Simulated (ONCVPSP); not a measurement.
# Br: an input that ONCVPSP accepts and what odd changes do to it

A potential is built and tested first. Its input is then changed in one place at a time, on purpose and often against sense, to learn how the program reacts.

Program: ONCVPSP 4.0.1. Reference atom: LDA (Perdew-Wang 92), scalar-relativistic, spherical and spin-unpolarised. All values are calculated.

9 further runs of the same task are left out: 6 that didn't finish, 3 set aside as unsound or not needed.

## 1. Starting point

The settings as typed:

```
element                 : bromine (Br, Z = 35)
type                    : optimised norm-conserving Vanderbilt (ONCV)
frozen core             : [Ar] 3d10
valence charge          : 7
reference configuration : 4s1.75 4p5.25
partial waves           : 4s: rc 1.15 bohr, ncon 3, nbas 7, qcut 6.7 1/bohr, local; 4p: rc 1.25 bohr, ncon 3, nbas 7, qcut 5.8 1/bohr, 1 projector
local potential         : the s channel
core correction         : not asked for
```

An earlier all-electron run gives the scale for the radii.

All-electron outer shells of the reference configuration (LDA (PZ), scalar-relativistic, ld1.x):

```tsv
shell	level (eV)	outermost node (bohr)	outermost maximum (bohr)
3p	-173.60	0.21	0.48
3d	-67.39	–	0.43
4s	-20.53	0.67	1.41
4p	-8.16	0.70	1.66
```

## 2. The input that generates

Br.dat

```
# ATOM AND REFERENCE CONFIGURATION
# atsym  z   nc   nv     iexc    psfile
  Br 35.00    6    2  -001012      upf
#
#   n    l    f
    1    0    2.00
    2    0    2.00
    2    1    6.00
    3    0    2.00
    3    1    6.00
    3    2   10.00
    4    0    1.75
    4    1    5.25
#
# PSEUDOPOTENTIAL AND OPTIMIZATION
# lmax
    1
#
#   l,   rc,      ep,       ncon, nbas, qcut
    0    1.15    0.00    3    7    6.70
    1    1.25    0.00    3    7    5.80
#
# LOCAL POTENTIAL
# lloc, lpopt,  rc(5),   dvloc0
    0    5    1.15    0.00
#
# VANDERBILT-KLEINMAN-BYLANDER PROJECTORs
# l, nproj, debl
    0    0    1.00
    1    1    4.00
#
# MODEL CORE CHARGE
# icmod, fcfact, rcfact
    0    0.00    0.00
#
# LOG DERIVATIVE ANALYSIS
# epsh1, epsh2, depsh
   -2.00    5.00    0.02
#
# OUTPUT GRID
# rlmax, drl
    6.00    0.01
#
# TEST CONFIGURATIONS
# ncnf
    4
# nvcnf
#   n    l    f
    2
    4    0    2.00
    4    1    5.00
#
    2
    4    0    2.00
    4    1    4.00
#
    2
    4    0    2.00
    4    1    3.00
#
    2
    4    0    1.00
    4    1    6.00
#
```

On the command line:

```sh
oncvpsp.x < Br.dat > Br.out
```

The output, Br.out (without the consistency checks and plot data):

```text
ONCVPSP  (Optimized Norm-Conservinng Vanderbilt PSeudopotential)
scalar-relativistic version 4.0.1

#   n    l    f        energy (Ha)
    1    0    2.00    -4.8863092E+02
    2    0    2.00    -6.3610688E+01
    2    1    6.00    -5.6161779E+01
    3    0    2.00    -8.7312474E+00
    3    1    6.00    -6.3797078E+00
    3    2   10.00    -2.4763580E+00
    4    0    1.75    -7.5423785E-01
    4    1    5.25    -2.9963066E-01

Reference configufation results
  iterations    25
  all-electron total energy (Ha)   -2.60300216D+03

Begin loop to  construct optimized pseudo wave functions
and semi-local pseudopoentials for all angular momenta

Calculating optimized projector #   1

 for l=   0

    Fraction of norm inside rc  0.182797
    Optimizing pswf for qcut=   6.71 a_B^-1,  ecut=  22.52 Ha
    Residual kinetic energy error=  1.03D-03 Ha

    Energy error per electron        Cutoff
         Ha          eV             Ha
         0.01000     0.27211        8.92
         0.00100     0.02721       22.96
         0.00010     0.00272      106.31
         0.00001     0.00027      213.53

Calculating optimized projector #   1

 for l=   1

    Fraction of norm inside rc  0.132964
    Optimizing pswf for qcut=   5.80 a_B^-1,  ecut=  16.85 Ha
    Residual kinetic energy error=  3.77D-04 Ha

    Energy error per electron        Cutoff
         Ha          eV             Ha
         0.01000     0.27211        4.05
         0.00100     0.02721       12.35
         0.00010     0.00272       98.32

Construct Vanderbilt / Kleinmman-Bylander projectors

Pseudoatom total energy  -13.302510

Diagnostic tests using Vanderbilt-Kleinman-Bylander pseudopotentials
  1 or more projectors used as specified by nproj input data

   l    rcore       rmatch      e in        delta e   norm test  slope test

   0   1.1547489   1.1898095  -0.7542378  -0.0000566   0.9999617   1.0001502

   1   1.2556230   1.2937465  -0.2996307  -0.0000821   0.9998146   1.0002725

 Testing for bound ghosts
   n   l    E NL Schr. Eq   E Basis Diag.   E Cutoff

       1                     -159.415747     96.13  WARNING - GHOST(-)
   2   1       -0.299713       -0.239946     96.13

 Testing for highly-localized positive-energy ghosts
       l    <radius>/rc     E Basis Diag.   E Cutoff

Test configuration 0

   n   l     f        eae           eps        diff
   1   0  2.0000 -488.63091566
   2   0  2.0000  -63.61068795
   2   1  6.0000  -56.16177947
   3   0  2.0000   -8.73124745
   3   1  6.0000   -6.37970781
   3   2 10.0000   -2.47635804
   4   0  1.7500   -0.75423785   -0.75429447   -5.66D-05
   4   1  5.2500   -0.29963066   -0.29971279   -8.21D-05

    Total energies and differences
      AE_ref= -2.60300216D+03  AE_tst= -2.60300216D+03  dif=  0.00D+00
      PS_ref= -1.33025099D+01  PS_tst= -1.33025099D+01  dif= -1.78D-15
      PSP excitation error=  1.78D-15

Test configuration 1

   n   l     f        eae           eps        diff
   1   0  2.0000 -488.61623129
   2   0  2.0000  -63.59622155
   2   1  6.0000  -56.14741622
   3   0  2.0000   -8.71669569
   3   1  6.0000   -6.36523848
   3   2 10.0000   -2.46213337
   4   0  2.0000   -0.74674844   -0.74686124   -1.13D-04
   4   1  5.0000   -0.29408599   -0.29416747   -8.15D-05

    Total energies and differences
      AE_ref= -2.60300216D+03  AE_tst= -2.60311556D+03  dif= -1.13D-01
      PS_ref= -1.33025099D+01  PS_tst= -1.34159201D+01  dif= -1.13D-01
      PSP excitation error=  6.90D-06

Test configuration 2

   n   l     f        eae           eps        diff
   1   0  2.0000 -489.03448699
   2   0  2.0000  -64.01094848
   2   1  6.0000  -56.56263978
   3   0  2.0000   -9.12914438
   3   1  6.0000   -6.77757650
   3   2 10.0000   -2.87380295
   4   0  2.0000   -1.12422470   -1.12428310   -5.84D-05
   4   1  4.0000   -0.64797327   -0.64802899   -5.57D-05

    Total energies and differences
      AE_ref= -2.60300216D+03  AE_tst= -2.60264869D+03  dif=  3.53D-01
      PS_ref= -1.33025099D+01  PS_tst= -1.29488695D+01  dif=  3.54D-01
      PSP excitation error= -1.65D-04

Test configuration 3

   n   l     f        eae           eps        diff
   1   0  2.0000 -489.52047698
   2   0  2.0000  -64.49022595
   2   1  6.0000  -57.04283281
   3   0  2.0000   -9.60387381
   3   1  6.0000   -7.25207254
   3   2 10.0000   -3.34706733
   4   0  2.0000   -1.54601324   -1.54548132    5.32D-04
   4   1  3.0000   -1.04476420   -1.04433057    4.34D-04

    Total energies and differences
      AE_ref= -2.60300216D+03  AE_tst= -2.60180562D+03  dif=  1.20D+00
      PS_ref= -1.33025099D+01  PS_tst= -1.21057876D+01  dif=  1.20D+00
      PSP excitation error= -1.84D-04

Test configuration 4

   n   l     f        eae           eps        diff
   1   0  2.0000 -488.67393870
   2   0  2.0000  -63.65312393
   2   1  6.0000  -56.20388850
   3   0  2.0000   -8.77398462
   3   1  6.0000   -6.42219464
   3   2 10.0000   -2.51811388
   4   0  1.0000   -0.77602654   -0.77591309    1.13D-04
   4   1  6.0000   -0.31578862   -0.31587544   -8.68D-05

    Total energies and differences
      AE_ref= -2.60300216D+03  AE_tst= -2.60265909D+03  dif=  3.43D-01
      PS_ref= -1.33025099D+01  PS_tst= -1.29595087D+01  dif=  3.43D-01
      PSP excitation error=  6.71D-05
```

It took 2 s on 1 thread, shared host.

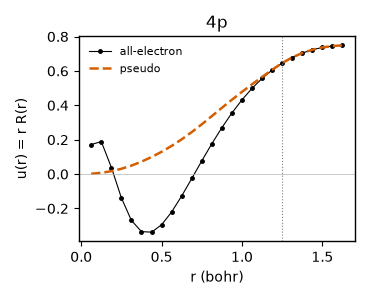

All-electron and pseudo partial waves (4p), with the matching radii dotted. The curves join 26 sampled radii, too few to resolve the innermost nodes.

## 3. Transferability, from the output's test configurations

Excitation and ionisation energies from 4s1.75 4p5.25, with the error of the potential.

| valence configuration | charge | ΔE all-electron (eV) | error AE − PS (meV) |
| --- | --- | --- | --- |
| 4s2 4p5 | 0 | -3.086 | +0.2 |
| 4s2 4p4 | +1 | 9.619 | -4.5 |
| 4s2 4p3 | +2 | 32.559 | -5.0 |
| 4s1 4p6 | 0 | 9.335 | +1.8 |

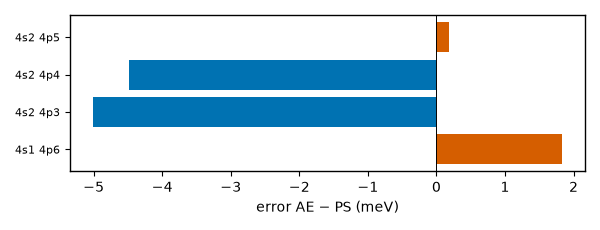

Error of the potential in each test configuration.

## 4. Does it scatter like the atom?

Taken from the files of the generation run. The phase is arctan(r·R′/R) of the radial function R, unwrapped, with energies in Ha. A pole is an energy at which the radial function vanishes at the test radius. The pseudo phase is shifted by a multiple of π to meet the all-electron one at the reference energy. Levels narrower than the energy grid can be missing from the poles. The last column is the largest difference on the grid between −0.5 and +0.5 Ha.

```tsv
channel	radius (bohr)	reference (Ha)	poles AE	poles PS	window around the reference with phases within 0.05 rad (Ha)	largest difference near zero (rad)
s	1.17	-0.75	none	none	below 2.3	0.020
p	1.27	-0.30	none	none	below 3.0	0.009
```

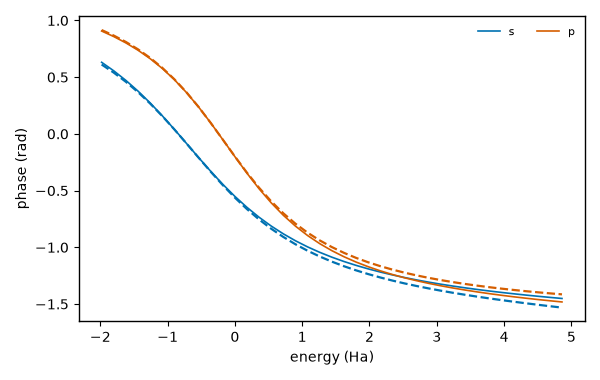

All-electron (solid) and pseudo (dashed) phases against energy.

## 5. Convergence and ghost test

Read off the output, the cutoffs (Ha) at which the residual kinetic energy of the hardest occupied pseudo-wave falls to 1 and 0.1 mHa per electron: 23 Ha and 106 Ha.

The program's own ghost test: GHOST(-) flagged for p at -4337.9 eV; no localised positive-energy state flagged.

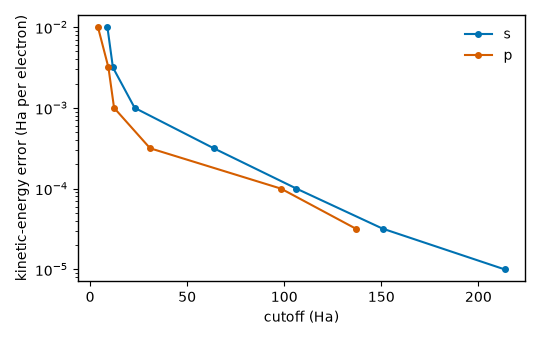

Convergence profile of the first projector's wave in each channel.

## 6. Odd change: rc of l = 1 set to 7.00 bohr

Edit Br.dat of step 2 so:

```diff
@@ -20,3 +20,3 @@
     0    1.15    0.00    3    7    6.70
-    1    1.25    0.00    3    7    5.80
+    1    7.00    0.00    3    7    5.80
 #
```

On the command line:

```sh
oncvpsp.x < Br.dat > Br.out
```

What the program wrote to Br.out (without the consistency checks and plot data):

```text
ONCVPSP  (Optimized Norm-Conservinng Vanderbilt PSeudopotential)
scalar-relativistic version 4.0.1 03/01/2019

While it is not required under the terms of the GNU GPL, it is
suggested that you cite D. R. Hamann, Phys. Rev. B 88, 085117 (2013)
in any publication utilizing these pseudopotentials.

test_data: must have rlmax>rcmax
ERROR: test_data found   1 ERROR; stopping
```

Wall time 0.01 s (1 thread, shared host).

The program refuses the input: "test_data: must have rlmax>rcmax".

## 7. Odd change: qcut of l = 0 set to 18.00

Edit Br.dat of step 2 so:

```diff
@@ -19,3 +19,3 @@
 #   l,   rc,      ep,       ncon, nbas, qcut
-    0    1.15    0.00    3    7    6.70
+    0    1.15    0.00    3    7   18.00
     1    1.25    0.00    3    7    5.80
```

On the command line:

```sh
oncvpsp.x < Br.dat > Br.out
```

Output in Br.out (without the consistency checks and plot data):

```text
ONCVPSP  (Optimized Norm-Conservinng Vanderbilt PSeudopotential)
scalar-relativistic version 4.0.1

[... all-electron levels as in step 2 ...]

Begin loop to  construct optimized pseudo wave functions
and semi-local pseudopoentials for all angular momenta

Calculating optimized projector #   1

 for l=   0

    Fraction of norm inside rc  0.182797
    Optimizing pswf for qcut=  17.99 a_B^-1,  ecut= 161.86 Ha
    Residual kinetic energy error=  9.80D-06 Ha
 ERROR pspot:  first pseudo wave function has node,          program will stop
 ERROR pspot: try changing psp parameters for this l
```

Run time: 0.29 s. Hardware: 1 thread, shared host.

The program stops during the generation: "ERROR pspot: first pseudo wave function has node, program will stop". The reason: the optimised pseudo-wave of the first projector has a node, so the radial equation cannot be inverted for a potential.

## 8. Changed on purpose: ncon of l = 0 set to 1

Edit Br.dat of step 2 so:

```diff
@@ -19,3 +19,3 @@
 #   l,   rc,      ep,       ncon, nbas, qcut
-    0    1.15    0.00    3    7    6.70
+    0    1.15    0.00    1    7    6.70
     1    1.25    0.00    3    7    5.80
```

On the command line:

```sh
oncvpsp.x < Br.dat > Br.out
```

What the program wrote to Br.out (without the consistency checks and plot data):

```text
ONCVPSP  (Optimized Norm-Conservinng Vanderbilt PSeudopotential)
scalar-relativistic version 4.0.1 03/01/2019

While it is not required under the terms of the GNU GPL, it is
suggested that you cite D. R. Hamann, Phys. Rev. B 88, 085117 (2013)
in any publication utilizing these pseudopotentials.

test_data: must have 3 <= ncon <= 5, l=   0
test_data: must have ncon+2 <= nbas <= ncon+5, l=   0
ERROR: test_data found   2 ERROR; stopping
```

Wall time 0.01 s (1 thread, shared host).

The program refuses the input: "test_data: must have 3 <= ncon <= 5, l= 0".

## 9. Changed on purpose: rlmax set to 1 bohr

Edit Br.dat of step 2 so:

```diff
@@ -41,3 +41,3 @@
 # rlmax, drl
-    6.00    0.01
+    1.00    0.01
 #
```

On the command line:

```sh
oncvpsp.x < Br.dat > Br.out
```

Output in Br.out (without the consistency checks and plot data):

```text
ONCVPSP  (Optimized Norm-Conservinng Vanderbilt PSeudopotential)
scalar-relativistic version 4.0.1 03/01/2019

While it is not required under the terms of the GNU GPL, it is
suggested that you cite D. R. Hamann, Phys. Rev. B 88, 085117 (2013)
in any publication utilizing these pseudopotentials.

test_data: must have rlmax>rcmax
ERROR: test_data found   1 ERROR; stopping
```

Wall time 0.01 s (1 thread, shared host).

The program refuses the input: "test_data: must have rlmax>rcmax".

## 10. How each run ended

The unchanged input:

| quantity | value |
| --- | --- |
| cutoffs for 1 and 0.1 mHa per electron, occupied waves | 23 Ha and 106 Ha |
| bound ghosts | p at -4337.92 eV |
| GHOST(+) flags | none at low energy |
| largest test error (AE − PS) | -5.0 meV, for 4s2 4p3 |
| largest phase difference near zero energy, channels read | 0.020 rad |

| odd change | end |
| --- | --- |
| rc of l = 1 set to 7.00 bohr | refused |
| qcut of l = 0 set to 18.00 | stopped |
| ncon of l = 0 set to 1 | refused |
| rlmax set to 1 bohr | refused |

The unchanged input by itself. It has a bound ghost (p), a state that the atom doesn't have, and that rules the file out. By total energies transferability is good: the largest error is 5.0 meV on 32.6 eV, for 4s2 4p3. Atomic tests can pass in spite of a ghost, since they solve only for the levels asked. By its cutoff, 23 Ha for the looser tolerance, it is of middling hardness. The tighter tolerance needs 106 Ha, and converged work needs a cutoff nearer that. At the looser tolerance the 4s wave is the slowest; 4p needs 12 Ha. Near zero energy the phases of the channels with partial waves agree within 0.020 rad.

The program stopped on every changed input, at reading or during the generation.
